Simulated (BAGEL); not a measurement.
**C2H3BF (SMILES C=[C]BF): UHF/6-31G(d) (density fitting with qzvpp-jkfit, spherical functions)**

What is the vertical ionisation energy of C2H3BF at UHF/6-31G* (density fitting with qzvpp-jkfit, spherical functions)? 

The results are computed with BAGEL 1.2.2.

2 further runs of the same task are left out: 1 that didn't finish, 1 set aside as unsound or not needed. Runs told in other sessions of the task aren't counted.

### Step 1. The structure to begin with

The species is C2H3BF (7 atoms), meant as a doublet with charge 0. SMILES: `C=[C]BF`. Geometry: relaxed at GFN2-xTB.

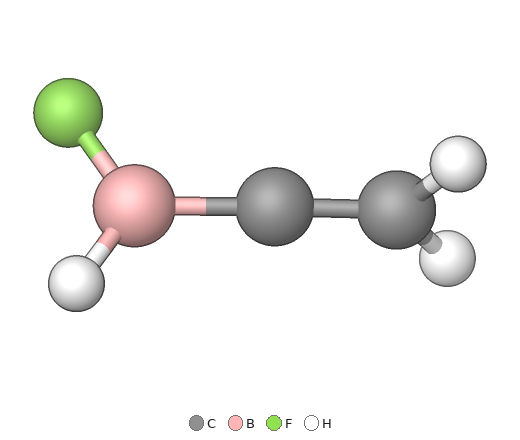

Viewed from a chosen angle; carbon grey, boron pink, fluorine green, hydrogen white.

### Step 2. The energy at UHF/6-31G(d) (density fitting with qzvpp-jkfit, spherical functions)

job.json reads:

```json
{ "bagel" : [

{
  "title" : "molecule",
  "basis" : "6-31gs.json",
  "df_basis" : "qzvpp-jkfit",
  "angstrom" : true,
  "geometry" : [
    { "atom" : "C", "xyz" : [      -0.739240,       1.166810,       0.113650 ] },
    { "atom" : "C", "xyz" : [      -0.055700,       0.085330,       0.002100 ] },
    { "atom" : "B", "xyz" : [       0.727900,      -1.161970,      -0.160850 ] },
    { "atom" : "F", "xyz" : [       1.279660,      -1.738220,       0.911270 ] },
    { "atom" : "H", "xyz" : [      -0.299040,       2.156100,       0.042360 ] },
    { "atom" : "H", "xyz" : [      -1.809590,       1.177770,       0.290350 ] },
    { "atom" : "H", "xyz" : [       0.896010,      -1.685820,      -1.198900 ] }
  ]
},

{ "title" : "uhf", "nopen" : 1 },

{ "title" : "print", "file" : "orbitals.molden", "orbitals" : true }

]}
```

The basis set 6-31G* is read from a file made from the Basis Set Exchange's data (not shown).

The run is started by

```console
$ BAGEL_NUM_THREADS=1 BAGEL job.json > job.out
```

Output:

```text
* using 1 threads per process

  ===============================================================
  ===============================================================

  *** Geometry ***

  { "atom" : "C", "xyz" : [     -1.396961,      2.204951,      0.214767 ] },
  { "atom" : "C", "xyz" : [     -0.105258,      0.161250,      0.003968 ] },
  { "atom" : "B", "xyz" : [      1.375532,     -2.195805,     -0.303962 ] },
  { "atom" : "F", "xyz" : [      2.418207,     -3.284760,      1.722051 ] },
  { "atom" : "H", "xyz" : [     -0.565104,      4.074438,      0.080049 ] },
  { "atom" : "H", "xyz" : [     -3.419629,      2.225663,      0.548682 ] },
  { "atom" : "H", "xyz" : [      1.693214,     -3.185738,     -2.265593 ] },

  Number of auxiliary basis functions:      356

  Since a DF basis is specified, we compute 2- and 3-index integrals:
    o Being stored without compression. Storage requirement is 0.011 GB

  Number of basis functions:       62
  Number of electrons      :       29

    * METHOD: MOLECULE                             0.10

  *** Open-shell HF ***

  === Nuclear Repulsion ===
    88.6173055221

      * DIIS with orbital gradients will be used.

  === UHF iteration (6-31gs.json) ===
      0       -201.43788816          0.04173432           0.04
      1       -201.54637083          0.02332284           0.05
      2       -201.57149434          0.01367948           0.04
      3       -201.58385819          0.00164124           0.05
      4       -201.58483740          0.00053238           0.05
      5       -201.58522171          0.00030168           0.04
      6       -201.58565953          0.00010777           0.05
      7       -201.58593861          0.00006500           0.04
      8       -201.58617254          0.00004467           0.05
      9       -201.58655157          0.00004011           0.05
     10       -201.58660792          0.00003959           0.04
     11       -201.58654726          0.00003963           0.05
     12       -201.58680306          0.00003741           0.05
     13       -201.58723078          0.00004891           0.05
     14       -201.58670670          0.00005878           0.05
     15       -201.58720060          0.00009871           0.04
     16       -201.58734729          0.00004701           0.05
     17       -201.58743001          0.00000732           0.05
     18       -201.58743529          0.00000157           0.04
     19       -201.58743567          0.00000047           0.05
     20       -201.58743567          0.00000027           0.04
     21       -201.58743567          0.00000022           0.04
     22       -201.58743567          0.00000019           0.05
     23       -201.58743568          0.00000011           0.04
     24       -201.58743568          0.00000004           0.05
     25       -201.58743568          0.00000001           0.05
     26       -201.58743568          0.00000000           0.04
    * SCF iteration converged.

    * S^2 (UHF) is 0.8987

    * Permanent dipole moment:
           (    0.416583,    -0.571265,     0.277299) a.u.

    * METHOD: UHF                                  1.32

    * METHOD: PRINT                                0.01

  ===============================================================
```

Run time: 1.6 s. Hardware: 1 thread of Arm Neoverse V2, shared host.

### Step 3. The singlet cation, same level

input.json reads:

```json
{ "bagel" : [

{
  "title" : "molecule",
  "basis" : "6-31gs.json",
  "df_basis" : "qzvpp-jkfit",
  "angstrom" : true,
  "geometry" : [
    { "atom" : "C", "xyz" : [   -0.739240,    1.166810,    0.113650 ] },
    { "atom" : "C", "xyz" : [   -0.055700,    0.085330,    0.002100 ] },
    { "atom" : "B", "xyz" : [    0.727900,   -1.161970,   -0.160850 ] },
    { "atom" : "F", "xyz" : [    1.279660,   -1.738220,    0.911270 ] },
    { "atom" : "H", "xyz" : [   -0.299040,    2.156100,    0.042360 ] },
    { "atom" : "H", "xyz" : [   -1.809590,    1.177770,    0.290350 ] },
    { "atom" : "H", "xyz" : [    0.896010,   -1.685820,   -1.198900 ] }
  ]
},
{
  "title" : "hf",
  "charge" : 1
},
{
  "title" : "print",
  "file" : "orbitals.molden",
  "orbitals" : true
}

]}
```

The basis set 6-31G* is read from a file made from the Basis Set Exchange's data (not shown).

The run is started by

```console
$ BAGEL_NUM_THREADS=1 BAGEL input.json > input.out
```

Output:

```text
* using 1 threads per process

  ===============================================================
  ===============================================================

  *** Geometry ***

  { "atom" : "C", "xyz" : [     -1.396961,      2.204951,      0.214767 ] },
  { "atom" : "C", "xyz" : [     -0.105258,      0.161250,      0.003968 ] },
  { "atom" : "B", "xyz" : [      1.375532,     -2.195805,     -0.303962 ] },
  { "atom" : "F", "xyz" : [      2.418207,     -3.284760,      1.722051 ] },
  { "atom" : "H", "xyz" : [     -0.565104,      4.074438,      0.080049 ] },
  { "atom" : "H", "xyz" : [     -3.419629,      2.225663,      0.548682 ] },
  { "atom" : "H", "xyz" : [      1.693214,     -3.185738,     -2.265593 ] },

  Number of auxiliary basis functions:      356

  Since a DF basis is specified, we compute 2- and 3-index integrals:
    o Being stored without compression. Storage requirement is 0.011 GB

  Number of basis functions:       62
  Number of electrons      :       29

    * METHOD: MOLECULE                             0.11

  *** RHF ***

  === Nuclear Repulsion ===
    88.6173055221

      * DIIS with orbital gradients will be used.

  === RHF iteration (6-31gs.json) ===
      0       -201.09666013          0.02303986           0.02
      1       -201.20268505          0.01538814           0.02
      2       -201.25515072          0.00274677           0.02
      3       -201.25884344          0.00087263           0.02
      4       -201.25926884          0.00038241           0.02
      5       -201.25938260          0.00013992           0.02
      6       -201.25939363          0.00002320           0.02
      7       -201.25939400          0.00000576           0.02
      8       -201.25939402          0.00000298           0.02
      9       -201.25939402          0.00000074           0.02
     10       -201.25939402          0.00000021           0.02
     11       -201.25939402          0.00000011           0.02
     12       -201.25939402          0.00000008           0.02
     13       -201.25939402          0.00000005           0.02
     14       -201.25939402          0.00000003           0.02
     15       -201.25939402          0.00000001           0.02
     16       -201.25939402          0.00000001           0.02
    * SCF iteration converged.

    * Permanent dipole moment:
           (    1.313926,    -1.844311,     0.705203) a.u.

    * METHOD: HF                                   0.45

    * METHOD: PRINT                                0.01

  ===============================================================
```

Wall time 0.73 s (1 thread of Arm Neoverse V2, shared host).

### Step 4. Outcome

Level: UHF/6-31G* (density fitting with qzvpp-jkfit, spherical functions).

| quantity | value |
| --- | --- |
| doublet C2H3BF: total energy | -201.58744 Eh |
| doublet C2H3BF: dipole moment | 1.93 D |
| doublet C2H3BF: ⟨S²⟩ | 0.899 |
| singlet cation: total energy | -201.25939 Eh |
| singlet cation: HOMO energy | -19.03 eV |
| singlet cation: LUMO energy | -7.46 eV |
| singlet cation: HOMO–LUMO gap | 11.57 eV |
| vertical ionisation energy (to the singlet cation) | 8.926 eV |

The vertical ionisation energy comes to 8.93 eV (861 kJ/mol). ⟨S²⟩ (doublet C2H3BF) is 0.90 where a pure doublet has 0.75: the reference is spin-contaminated.
